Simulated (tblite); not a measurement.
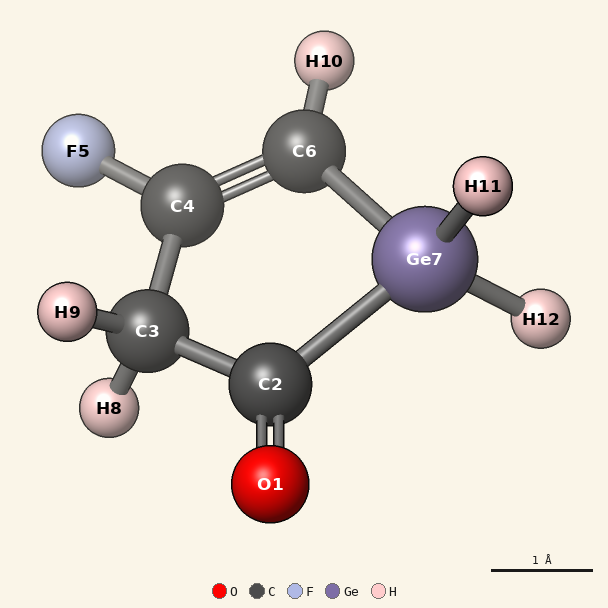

Orthographic view. Distant atoms are faded towards the background colour. The geometry was computed by an optimisation with GFN2-xTB. A GFN2-xTB frequency run at this geometry shows a minimum.

Give the geometry as a Z-matrix, atoms in numerical order, with these reference atoms: 2 to 1; 3 to 2, 1; 4 to 3, 2, 1; 5 to 4, 3, 2; 6 to 4, 5, 3; 7 to 6, 4, 5; 8 to 3, 4, 6; 9 to 3, 8, 4; 10 to 6, 4, 5; 11 to 7, 6, 10; 12 to 7, 11, 6.

```
O  
C    1   1.199
C    2   1.514   1   123.7
C    3   1.495   2   110.0   1   180.0
F    4   1.350   3   114.1   2   180.0
C    4   1.326   5   122.2   3   180.0
Ge   6   1.941   4   109.7   5   180.0
H    3   1.095   4   110.6   6  -121.1
H    3   1.095   8   106.4   4   120.2
H    6   1.076   4   121.0   5     0.0
H    7   1.502   6   114.2  10    61.9
H    7   1.502  11   107.1   6   127.4
```

Run time: the GFN2-xTB harmonic vibrations run behind this (12 atoms in its input) needed 0.53 s (wall time) on one thread of Arm Neoverse N1, with a peak memory of 0.18 GiB. The host was shared with other jobs, which can slow a run.
